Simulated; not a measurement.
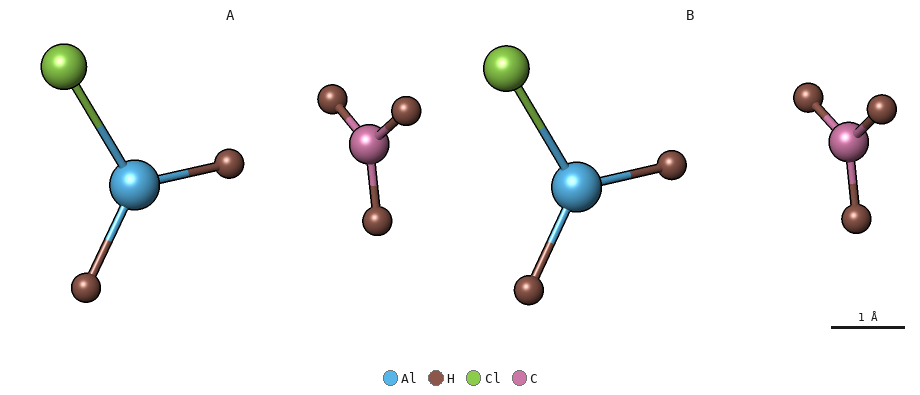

Two geometries of CH₅AlCl (multiplicity 2), drawn at one scale. One is the start of a relaxation, the other its converged end. A ball-and-stick model, seen at a tilt.

Computed with UKS PBE0-D4/6-31G* in the program. Settings: collinear spin; force threshold 0.03 eV/Å; at most 50 steps.

Question: Which of the two is the end point?

Answer: Structure B is the relaxed one. The run was meant to prepare an end point of a later path (reaction) calculation, from a guessed geometry; whether the relaxed structure still is that end point isn't judged here. The C atom moves most after the best rigid fit: 0.32 Å. Largest moves by element: C 0.32 Å, H 0.32 Å, Al 0.30 Å, Cl 0.29 Å. Some distances before and after: Al–H 1.570 → 1.582 Å. Over 6 accepted moves (8 points after the start) the energy falls by 0.87 kcal/mol. The largest force component goes from 0.36 to 0.0085 eV/Å. The line search rejected the trial steps at points 3, 6 of the run, counted from 0. The forces were under the threshold at step 5 (counted from 0), but the run went on from there. Cost: 37 s on 1 thread of Arm Neoverse V1, on a shared host, peak memory 0.16 GiB.

Limits of the set-up: the start holds two separate molecules, 2.3 Å apart at their closest, whose relative position is a soft coordinate.
